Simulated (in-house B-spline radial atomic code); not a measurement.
The Th⁺ ion; electrons: [Rn] 6d1 7s2 (high spin). The calculation used an in-house B-spline radial code at this level: scalar-relativistic (spin-free one-electron X2C) TPSS, spin-polarised, spherical fractional occupations, Fermi nucleus, basis-set limit. Radial functions and radii carry no picture-change correction.

```
Z = 90
electrons = 89.0
configuration = [Rn] 6d1 7s2
hamiltonian = x2c
method = tpss,tpss
spin_polarised = True
nucleus = fermi
rms_radius = 5.7848
mass_number = 232
atomic_mass = 232.038053606
speed_of_light = 137.035999084
```

Wanted: the radial probability densities P² of 7s up and 6d up.

6d up: outer maximum at 2.36 bohr, ⟨r⟩ = 2.85 bohr, 3 nodes, eigenvalue −9.71 eV; 7s up: outer maximum at 3.37 bohr, ⟨r⟩ = 3.71 bohr, 6 nodes, eigenvalue −10.2 eV.

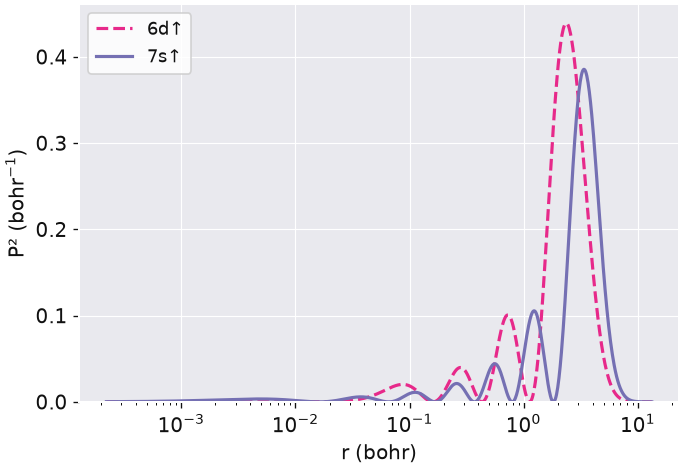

The calculation behind this took 0.49 s (wall time) on one thread (processor not recorded).
